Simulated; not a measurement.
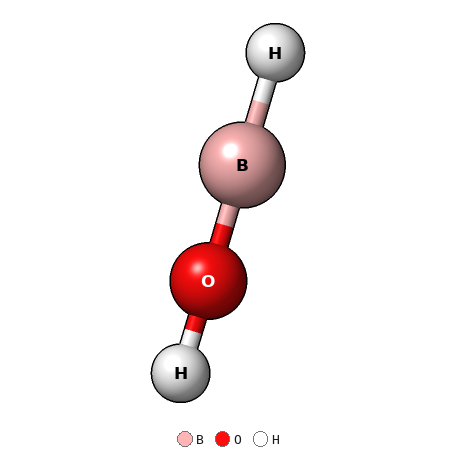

Charge +1, singlet. Computed geometry: PBE0-D4/def2-TZVP optimisation. No frequency run is at hand to confirm it as a minimum. Method: RKS PBE0-D4/def2-TZVPP.

Computed properties:

The species is BH₂O⁺ (`B=[OH+]`).
- HOMO energy (Kohn–Sham orbital): −20.13 eV
- LUMO energy (Kohn–Sham orbital): −7.59 eV
- HOMO–LUMO gap: 12.54 eV

Run time: the PBE0-D4/def2-TZVPP run behind this (4 atoms in its input) took 0.45 s (wall time) on 2 threads of Arm Neoverse V1. The host was shared, and the program was a development build.
